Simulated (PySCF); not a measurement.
# TMS (C4H12Si): NMR shifts in solvents, part 2 of 2

PySCF 2.14.0. Atoms count from 0. The steps go on from the part before.

**8. NMR shieldings: wB97X/pcSseg-1 in cyclohexane**

The job: settings as JSON, then the geometry in Å.

```
{"job": {"kind": "nmr", "xc": "wB97X", "basis": "pcSseg-1", "solvent": "cyclohexane", "pop": false}, "charge": 0, "multiplicity": 1}
C     -0.406572    -1.213421    -1.419378
Si    -0.001168    -0.000673    -0.001754
C      0.008130     1.785545    -0.675355
C     -1.319794    -0.154927     1.370252
C      1.716091    -0.415535     0.721562
H     -1.379676    -1.003559    -1.853159
H     -0.418731    -2.241638    -1.070248
H      0.327027    -1.147965    -2.217335
H      0.242457     2.501867     0.106393
H     -0.958122     2.057909    -1.089187
H      0.746490     1.907664    -1.462097
H     -2.312057     0.075313     0.994143
H     -1.350945    -1.160472     1.779082
H     -1.116988     0.525824     2.191677
H      1.746276    -1.426357     1.117085
H      2.493128    -0.336762    -0.032799
H      1.977455     0.259220     1.531210
```

Method: GIAO wB97X/pcSseg-1 NMR shielding, non-relativistic, IEF-PCM cyclohexane.

Output:

```text
coarse grid: 13408 points
cycle   1  E = -449.0441659486  dE =  1.798e-01  |g| = 3.272e-01  |ddm| = 3.332e+00
cycle   2  E = -449.0656259676  dE = -2.146e-02  |g| = 1.875e-01  |ddm| = 3.932e-01
cycle   3  E = -449.0740408812  dE = -8.415e-03  |g| = 2.310e-02  |ddm| = 1.411e-01
cycle   4  E = -449.0742396565  dE = -1.988e-04  |g| = 1.764e-03  |ddm| = 4.607e-02
cycle   5  E = -449.0742409606  dE = -1.304e-06  |g| = 6.752e-04  |ddm| = 5.796e-03
final grid: 121224 points
cycle   6  E = -449.1108008768  dE = -1.120e-04  |g| = 3.128e-03  |ddm| = 2.625e-02
cycle   7  E = -449.1108032612  dE = -2.384e-06  |g| = 1.073e-03  |ddm| = 4.165e-03
cycle   8  E = -449.1108034847  dE = -2.234e-07  |g| = 3.860e-04  |ddm| = 1.141e-03
cycle   9  E = -449.1108035298  dE = -4.517e-08  |g| = 9.007e-05  |ddm| = 5.537e-04
cycle  10  E = -449.1108035323  dE = -2.510e-09  |g| = 1.623e-05  |ddm| = 1.375e-04
cycle  11  E = -449.1108035325  dE = -1.544e-10  |g| = 5.557e-06  |ddm| = 6.037e-05
converged SCF energy = -449.1108035325

GIAO shielding tensors (ppm)
atom      isotropic    diamagn.    paramagn.     s11        s22        s33       span
  0 C      189.983     254.882     -64.899    187.214    187.289    195.444      8.230
  1 Si     356.997     880.091    -523.094    356.697    356.969    357.326      0.629
  2 C      189.944     254.895     -64.951    187.146    187.253    195.433      8.287
  3 C      189.947     254.878     -64.932    187.167    187.222    195.451      8.283
  4 C      189.945     254.888     -64.943    187.136    187.250    195.448      8.311
  5 H       31.797      31.776       0.021     27.459     29.156     38.777     11.319
  6 H       31.795      31.772       0.023     27.453     29.148     38.782     11.330
  7 H       31.798      31.781       0.018     27.462     29.159     38.774     11.312
  8 H       31.802      31.797       0.005     27.466     29.163     38.776     11.310
  9 H       31.800      31.787       0.012     27.467     29.155     38.778     11.311
 10 H       31.802      31.793       0.010     27.468     29.160     38.779     11.312
 11 H       31.802      31.786       0.017     27.465     29.154     38.788     11.323
 12 H       31.798      31.782       0.016     27.462     29.151     38.781     11.319
 13 H       31.799      31.795       0.005     27.468     29.165     38.765     11.297
 14 H       31.800      31.790       0.010     27.469     29.153     38.780     11.311
 15 H       31.802      31.790       0.012     27.464     29.157     38.784     11.320
 16 H       31.803      31.801       0.002     27.470     29.167     38.773     11.303
```

Run time: 15 s. Hardware: 1 thread, shared host.

This run: δ C0 0.0, Si1 0.0, H5 0.00 ppm (means over like atoms).

**9. Nuclear shieldings: X3LYP/pcSseg-1 in cyclohexane**

Same as in step 8 but for these lines:

```diff
@@ -1,2 +1,2 @@
-{"job": {"kind": "nmr", "xc": "wB97X", "basis": "pcSseg-1", "solvent": "cyclohexane", "pop": false}, "charge": 0, "multiplicity": 1}
+{"job": {"kind": "nmr", "xc": "X3LYP", "basis": "pcSseg-1", "solvent": "cyclohexane", "pop": false}, "charge": 0, "multiplicity": 1}
 C     -0.406572    -1.213421    -1.419378
```

With the program's defaults for keys left out, this is: GIAO X3LYP/pcSseg-1 NMR shielding, non-relativistic, IEF-PCM cyclohexane.

Output:

```text
coarse grid: 13408 points
cycle   1  E = -448.9051319684  dE =  1.248e-02  |g| = 6.497e-01  |ddm| = 3.440e+00
cycle   2  E = -448.8699127227  dE =  3.522e-02  |g| = 7.383e-01  |ddm| = 1.094e+00
cycle   3  E = -449.0132266264  dE = -1.433e-01  |g| = 1.303e-02  |ddm| = 6.140e-01
cycle   4  E = -449.0132613567  dE = -3.473e-05  |g| = 9.113e-03  |ddm| = 3.116e-02
cycle   5  E = -449.0132843949  dE = -2.304e-05  |g| = 3.180e-04  |ddm| = 1.170e-02
cycle   6  E = -449.0132844154  dE = -2.051e-08  |g| = 7.933e-05  |ddm| = 5.336e-04
final grid: 121224 points
cycle   7  E = -449.0494876035  dE = -2.537e-05  |g| = 6.908e-03  |ddm| = 1.746e-02
cycle   8  E = -449.0494833713  dE =  4.232e-06  |g| = 8.010e-03  |ddm| = 1.218e-02
cycle   9  E = -449.0494998081  dE = -1.644e-05  |g| = 2.167e-04  |ddm| = 6.407e-03
cycle  10  E = -449.0494998131  dE = -5.014e-09  |g| = 6.112e-05  |ddm| = 2.202e-04
cycle  11  E = -449.0494998138  dE = -7.200e-10  |g| = 1.657e-05  |ddm| = 9.086e-05
converged SCF energy = -449.0494998138

GIAO shielding tensors (ppm)
atom      isotropic    diamagn.    paramagn.     s11        s22        s33       span
  0 C      182.541     253.105     -70.565    179.143    179.232    189.247     10.104
  1 Si     335.182     880.455    -545.273    334.865    335.161    335.520      0.655
  2 C      182.503     253.119     -70.616    179.078    179.191    189.241     10.163
  3 C      182.507     253.104     -70.597    179.109    179.155    189.258     10.149
  4 C      182.505     253.111     -70.606    179.068    179.193    189.255     10.187
  5 H       31.799      31.672       0.127     27.720     29.299     38.379     10.659
  6 H       31.797      31.669       0.128     27.715     29.292     38.384     10.668
  7 H       31.801      31.677       0.123     27.724     29.303     38.375     10.651
  8 H       31.804      31.693       0.111     27.727     29.307     38.378     10.650
  9 H       31.802      31.684       0.118     27.729     29.298     38.379     10.650
 10 H       31.805      31.689       0.116     27.730     29.304     38.381     10.651
 11 H       31.804      31.682       0.123     27.726     29.297     38.389     10.663
 12 H       31.801      31.680       0.121     27.724     29.295     38.383     10.659
 13 H       31.801      31.690       0.111     27.729     29.308     38.366     10.637
 14 H       31.803      31.687       0.116     27.730     29.296     38.382     10.651
 15 H       31.804      31.686       0.118     27.727     29.301     38.385     10.658
 16 H       31.805      31.696       0.109     27.731     29.310     38.375     10.644
```

Wall time 12 s (1 thread, shared host).

Key values: δ C0 0.0, Si1 0.0, H5 0.00 ppm (means over like atoms).

**10. NMR shieldings: PW91/pcSseg-1 in cyclohexane**

Same as in step 9 but for these lines:

```diff
@@ -1,2 +1,2 @@
-{"job": {"kind": "nmr", "xc": "X3LYP", "basis": "pcSseg-1", "solvent": "cyclohexane", "pop": false}, "charge": 0, "multiplicity": 1}
+{"job": {"kind": "nmr", "xc": "PW91", "basis": "pcSseg-1", "solvent": "cyclohexane", "pop": false}, "charge": 0, "multiplicity": 1}
 C     -0.406572    -1.213421    -1.419378
```

With the program's defaults for keys left out, this is: GIAO PW91/pcSseg-1 NMR shielding, non-relativistic, IEF-PCM cyclohexane.

Output:

```text
coarse grid: 13408 points
cycle   1  E = -448.8247905169  dE = -1.829e-02  |g| = 8.494e-01  |ddm| = 3.518e+00
cycle   2  E = -448.5846560098  dE =  2.401e-01  |g| = 1.238e+00  |ddm| = 1.887e+00
cycle   3  E = -449.0134799524  dE = -4.288e-01  |g| = 3.146e-02  |ddm| = 1.243e+00
cycle   4  E = -449.0136682883  dE = -1.883e-04  |g| = 2.080e-02  |ddm| = 6.684e-02
cycle   5  E = -449.0137960841  dE = -1.278e-04  |g| = 1.075e-03  |ddm| = 2.752e-02
cycle   6  E = -449.0137961460  dE = -6.193e-08  |g| = 3.073e-04  |ddm| = 8.117e-04
final grid: 121224 points
cycle   7  E = -449.0549894862  dE = -3.004e-05  |g| = 1.160e-02  |ddm| = 2.730e-02
cycle   8  E = -449.0549452920  dE =  4.419e-05  |g| = 1.743e-02  |ddm| = 2.386e-02
cycle   9  E = -449.0550238896  dE = -7.860e-05  |g| = 3.612e-04  |ddm| = 1.460e-02
cycle  10  E = -449.0550239042  dE = -1.468e-08  |g| = 8.910e-05  |ddm| = 3.489e-04
cycle  11  E = -449.0550239061  dE = -1.885e-09  |g| = 3.031e-05  |ddm| = 1.471e-04
cycle  12  E = -449.0550239064  dE = -2.362e-10  |g| = 9.980e-06  |ddm| = 3.668e-05
converged SCF energy = -449.0550239064

GIAO shielding tensors (ppm)
atom      isotropic    diamagn.    paramagn.     s11        s22        s33       span
  0 C      181.848     253.224     -71.376    178.207    178.297    189.039     10.833
  1 Si     327.766     881.831    -554.064    327.440    327.749    328.109      0.670
  2 C      181.811     253.235     -71.424    178.142    178.258    189.032     10.891
  3 C      181.818     253.220     -71.403    178.176    178.225    189.051     10.875
  4 C      181.814     253.227     -71.412    178.133    178.263    189.048     10.915
  5 H       31.640      31.522       0.118     27.600     29.156     38.165     10.565
  6 H       31.638      31.518       0.119     27.595     29.148     38.170     10.575
  7 H       31.642      31.526       0.115     27.604     29.160     38.161     10.557
  8 H       31.645      31.541       0.103     27.607     29.163     38.164     10.557
  9 H       31.643      31.533       0.110     27.609     29.154     38.165     10.556
 10 H       31.646      31.538       0.108     27.609     29.160     38.167     10.557
 11 H       31.645      31.531       0.114     27.606     29.154     38.176     10.569
 12 H       31.642      31.529       0.113     27.604     29.151     38.170     10.566
 13 H       31.642      31.538       0.103     27.609     29.165     38.153     10.544
 14 H       31.643      31.535       0.108     27.610     29.153     38.168     10.558
 15 H       31.645      31.535       0.110     27.606     29.157     38.171     10.565
 16 H       31.646      31.545       0.102     27.611     29.166     38.162     10.551
```

Run time: 10 s. Hardware: 1 thread, shared host.

In short: δ C0 0.0, Si1 0.0, H5 0.00 ppm (means over like atoms).

**11. Nuclear shieldings: HF/pcSseg-1 in dichloromethane**

Same as in step 10 but for these lines:

```diff
@@ -1,2 +1,2 @@
-{"job": {"kind": "nmr", "xc": "PW91", "basis": "pcSseg-1", "solvent": "cyclohexane", "pop": false}, "charge": 0, "multiplicity": 1}
+{"job": {"kind": "nmr", "xc": "HF", "basis": "pcSseg-1", "solvent": "dichloromethane", "pop": false}, "charge": 0, "multiplicity": 1}
 C     -0.406572    -1.213421    -1.419378
```

Level: GIAO HF/pcSseg-1 NMR shielding, non-relativistic, IEF-PCM dichloromethane.

Output:

```text
final grid: 121224 points
cycle   1  E = -447.3435576247  dE =  3.441e-01  |g| = 3.427e-01  |ddm| = 3.248e+00
cycle   2  E = -447.3873189005  dE = -4.376e-02  |g| = 8.518e-02  |ddm| = 4.386e-01
cycle   3  E = -447.3907292659  dE = -3.410e-03  |g| = 1.345e-02  |ddm| = 1.585e-01
cycle   4  E = -447.3907897427  dE = -6.048e-05  |g| = 3.110e-03  |ddm| = 1.887e-02
cycle   5  E = -447.3907946988  dE = -4.956e-06  |g| = 7.705e-04  |ddm| = 6.573e-03
cycle   6  E = -447.3907949900  dE = -2.912e-07  |g| = 2.051e-04  |ddm| = 1.350e-03
cycle   7  E = -447.3907950160  dE = -2.608e-08  |g| = 2.523e-05  |ddm| = 5.228e-04
cycle   8  E = -447.3907950165  dE = -4.405e-10  |g| = 5.180e-06  |ddm| = 6.827e-05
converged SCF energy = -447.3907950165

GIAO shielding tensors (ppm)
atom      isotropic    diamagn.    paramagn.     s11        s22        s33       span
  0 C      194.155     255.002     -60.848    192.087    192.160    198.217      6.130
  1 Si     393.152     876.455    -483.303    392.861    393.116    393.479      0.619
  2 C      194.122     255.018     -60.896    192.031    192.122    198.212      6.181
  3 C      194.122     255.002     -60.880    192.048    192.092    198.226      6.178
  4 C      194.122     255.012     -60.890    192.020    192.119    198.225      6.205
  5 H       32.132      32.105       0.027     27.571     29.373     39.452     11.881
  6 H       32.129      32.101       0.028     27.566     29.366     39.457     11.891
  7 H       32.133      32.110       0.022     27.574     29.376     39.448     11.874
  8 H       32.137      32.127       0.009     27.579     29.382     39.450     11.872
  9 H       32.135      32.117       0.017     27.579     29.371     39.453     11.874
 10 H       32.138      32.123       0.015     27.581     29.379     39.454     11.873
 11 H       32.137      32.116       0.021     27.578     29.371     39.463     11.885
 12 H       32.133      32.113       0.020     27.575     29.369     39.456     11.881
 13 H       32.135      32.125       0.009     27.581     29.384     39.439     11.859
 14 H       32.136      32.121       0.015     27.581     29.370     39.455     11.874
 15 H       32.137      32.121       0.016     27.578     29.375     39.458     11.880
 16 H       32.138      32.131       0.007     27.582     29.385     39.447     11.865
```

It took 5.9 s on 1 thread, shared host.

This run: δ C0 0.0, Si1 0.0, H5 0.00 ppm (means over like atoms).

**12. Shielding tensors: LDA/pcSseg-1 in dichloromethane**

Same as in step 11 but for these lines:

```diff
@@ -1,2 +1,2 @@
-{"job": {"kind": "nmr", "xc": "HF", "basis": "pcSseg-1", "solvent": "dichloromethane", "pop": false}, "charge": 0, "multiplicity": 1}
+{"job": {"kind": "nmr", "xc": "LDA", "basis": "pcSseg-1", "solvent": "dichloromethane", "pop": false}, "charge": 0, "multiplicity": 1}
 C     -0.406572    -1.213421    -1.419378
```

Level: GIAO LDA/pcSseg-1 NMR shielding, non-relativistic, IEF-PCM dichloromethane.

Output:

```text
coarse grid: 13408 points
cycle   1  E = -446.2147053024  dE = -1.597e-02  |g| = 8.778e-01  |ddm| = 3.517e+00
cycle   2  E = -445.9505435934  dE =  2.642e-01  |g| = 1.295e+00  |ddm| = 1.829e+00
cycle   3  E = -446.4126037942  dE = -4.621e-01  |g| = 2.948e-02  |ddm| = 1.207e+00
cycle   4  E = -446.4128296608  dE = -2.259e-04  |g| = 1.206e-02  |ddm| = 4.762e-02
cycle   5  E = -446.4128675326  dE = -3.787e-05  |g| = 1.044e-03  |ddm| = 1.630e-02
cycle   6  E = -446.4128678325  dE = -2.999e-07  |g| = 2.318e-04  |ddm| = 1.479e-03
final grid: 121224 points
cycle   7  E = -446.4559018343  dE = -3.212e-05  |g| = 5.603e-03  |ddm| = 2.072e-02
cycle   8  E = -446.4558909981  dE =  1.084e-05  |g| = 8.589e-03  |ddm| = 1.125e-02
cycle   9  E = -446.4559098768  dE = -1.888e-05  |g| = 2.818e-04  |ddm| = 6.862e-03
cycle  10  E = -446.4559098907  dE = -1.394e-08  |g| = 8.875e-05  |ddm| = 3.747e-04
cycle  11  E = -446.4559098926  dE = -1.887e-09  |g| = 2.282e-05  |ddm| = 1.213e-04
cycle  12  E = -446.4559098927  dE = -1.158e-10  |g| = 9.208e-06  |ddm| = 2.570e-05
converged SCF energy = -446.4559098927

GIAO shielding tensors (ppm)
atom      isotropic    diamagn.    paramagn.     s11        s22        s33       span
  0 C      184.217     254.502     -70.285    179.869    179.960    192.822     12.953
  1 Si     314.032     882.079    -568.047    313.684    314.016    314.397      0.713
  2 C      184.174     254.512     -70.338    179.792    179.918    192.811     13.018
  3 C      184.181     254.498     -70.317    179.827    179.884    192.832     13.005
  4 C      184.179     254.507     -70.328    179.786    179.921    192.831     13.045
  5 H       31.243      31.111       0.132     26.969     28.662     38.099     11.131
  6 H       31.241      31.107       0.134     26.964     28.655     38.105     11.141
  7 H       31.244      31.115       0.129     26.972     28.665     38.095     11.123
  8 H       31.248      31.131       0.117     26.977     28.670     38.098     11.122
  9 H       31.246      31.122       0.124     26.978     28.661     38.099     11.121
 10 H       31.249      31.127       0.122     26.979     28.667     38.101     11.122
 11 H       31.248      31.120       0.128     26.974     28.659     38.110     11.136
 12 H       31.245      31.118       0.127     26.973     28.658     38.104     11.131
 13 H       31.246      31.128       0.117     26.979     28.671     38.086     11.107
 14 H       31.247      31.125       0.122     26.979     28.659     38.102     11.123
 15 H       31.248      31.125       0.123     26.975     28.663     38.105     11.131
 16 H       31.249      31.134       0.115     26.980     28.672     38.096     11.115
```

It took 7.2 s on 1 thread, shared host.

In short: δ C0 0.0, Si1 0.0, H5 0.00 ppm (means over like atoms).

**13. Nuclear shieldings: PBE/pcSseg-1 in dichloromethane**

Same as in step 12 but for these lines:

```diff
@@ -1,2 +1,2 @@
-{"job": {"kind": "nmr", "xc": "LDA", "basis": "pcSseg-1", "solvent": "dichloromethane", "pop": false}, "charge": 0, "multiplicity": 1}
+{"job": {"kind": "nmr", "xc": "PBE", "basis": "pcSseg-1", "solvent": "dichloromethane", "pop": false}, "charge": 0, "multiplicity": 1}
 C     -0.406572    -1.213421    -1.419378
```

Level: GIAO PBE/pcSseg-1 NMR shielding, non-relativistic, IEF-PCM dichloromethane.

Output:

```text
coarse grid: 13408 points
cycle   1  E = -448.5429548840  dE = -2.396e-02  |g| = 8.381e-01  |ddm| = 3.514e+00
cycle   2  E = -448.3237057243  dE =  2.192e-01  |g| = 1.205e+00  |ddm| = 1.767e+00
cycle   3  E = -448.7258247846  dE = -4.021e-01  |g| = 2.626e-02  |ddm| = 1.145e+00
cycle   4  E = -448.7259728615  dE = -1.481e-04  |g| = 1.497e-02  |ddm| = 5.003e-02
cycle   5  E = -448.7260392949  dE = -6.643e-05  |g| = 7.703e-04  |ddm| = 1.999e-02
cycle   6  E = -448.7260393266  dE = -3.165e-08  |g| = 2.856e-04  |ddm| = 7.386e-04
final grid: 121224 points
cycle   7  E = -448.7658379549  dE = -1.793e-05  |g| = 1.490e-02  |ddm| = 2.891e-02
cycle   8  E = -448.7657681492  dE =  6.981e-05  |g| = 2.216e-02  |ddm| = 2.989e-02
cycle   9  E = -448.7658946455  dE = -1.265e-04  |g| = 5.581e-04  |ddm| = 1.793e-02
cycle  10  E = -448.7658946753  dE = -2.973e-08  |g| = 1.070e-04  |ddm| = 5.062e-04
cycle  11  E = -448.7658946784  dE = -3.127e-09  |g| = 2.808e-05  |ddm| = 1.719e-04
cycle  12  E = -448.7658946786  dE = -1.903e-10  |g| = 1.204e-05  |ddm| = 3.445e-05
converged SCF energy = -448.7658946786

GIAO shielding tensors (ppm)
atom      isotropic    diamagn.    paramagn.     s11        s22        s33       span
  0 C      183.438     253.720     -70.282    179.788    179.876    190.649     10.861
  1 Si     330.329     881.685    -551.357    330.003    330.311    330.673      0.670
  2 C      183.402     253.730     -70.328    179.724    179.838    190.644     10.920
  3 C      183.408     253.716     -70.308    179.756    179.804    190.664     10.907
  4 C      183.407     253.724     -70.317    179.717    179.842    190.662     10.945
  5 H       31.615      31.547       0.069     27.510     29.112     38.224     10.714
  6 H       31.613      31.544       0.070     27.506     29.105     38.229     10.724
  7 H       31.616      31.551       0.065     27.513     29.115     38.220     10.707
  8 H       31.620      31.567       0.053     27.518     29.120     38.223     10.706
  9 H       31.618      31.558       0.060     27.519     29.111     38.224     10.705
 10 H       31.621      31.563       0.058     27.520     29.117     38.226     10.706
 11 H       31.620      31.556       0.064     27.516     29.110     38.234     10.718
 12 H       31.617      31.554       0.063     27.515     29.108     38.229     10.714
 13 H       31.618      31.564       0.053     27.520     29.122     38.212     10.692
 14 H       31.619      31.561       0.058     27.521     29.110     38.227     10.706
 15 H       31.620      31.561       0.059     27.516     29.114     38.230     10.714
 16 H       31.621      31.570       0.051     27.521     29.123     38.221     10.699
```

It took 9.9 s on 1 thread, shared host.

In short: δ C0 0.0, Si1 0.0, H5 0.00 ppm (means over like atoms).

**14. Comparing the runs: NMR shifts**

Isotropic shieldings (ppm), means over like atoms, with basis size and wall time:

```csv
run,C0,H5,Si1,functions,time
wB97X-D/pcSseg-1 in cyclohexane,187.4,31.82,350.6,152,15 s
LC-wPBE/pcSseg-1 in cyclohexane,191.4,31.77,356.7,152,14 s
HSE06/pcSseg-1 in cyclohexane,186.6,31.71,346.3,152,16 s
revPBE/pcSseg-1 in cyclohexane,183.0,31.76,336.4,152,10 s
OLYP/pcSseg-1 in cyclohexane,183.6,31.73,344.5,152,10 s
HCTH407/pcSseg-1 in cyclohexane,184.0,31.66,343.3,152,10 s
wB97X/pcSseg-1 in cyclohexane,190.0,31.80,357.0,152,15 s
X3LYP/pcSseg-1 in cyclohexane,182.5,31.80,335.2,152,12 s
PW91/pcSseg-1 in cyclohexane,181.8,31.64,327.8,152,10 s
HF/pcSseg-1 in dichloromethane,194.1,32.13,393.2,152,5.9 s
LDA/pcSseg-1 in dichloromethane,184.2,31.25,314.0,152,7.2 s
PBE/pcSseg-1 in dichloromethane,183.4,31.62,330.3,152,9.9 s
```

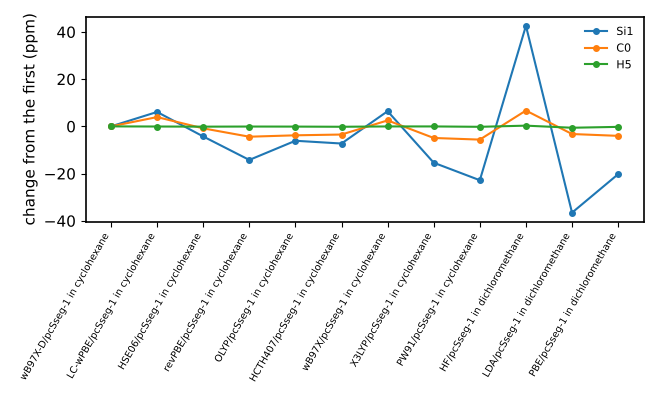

How the tabulated atoms move from run to run.

**15. Results**

The summary covers parts 1 to 2.

```
                                                                                  quantity                             value
shieldings of C, H, Si (wB97X-D/pcSseg-1, cyclohexane, a mean where the table joins atoms)  C0 187.4, H5 31.8, Si1 350.6 ppm
                                                             range of the shielding of Si1                314.0 to 393.2 ppm
```

Across the 12 runs the shielding of Si1 moves most, between 314.0 (LDA/pcSseg-1 in dichloromethane) and 393.2 ppm (HF/pcSseg-1 in dichloromethane).
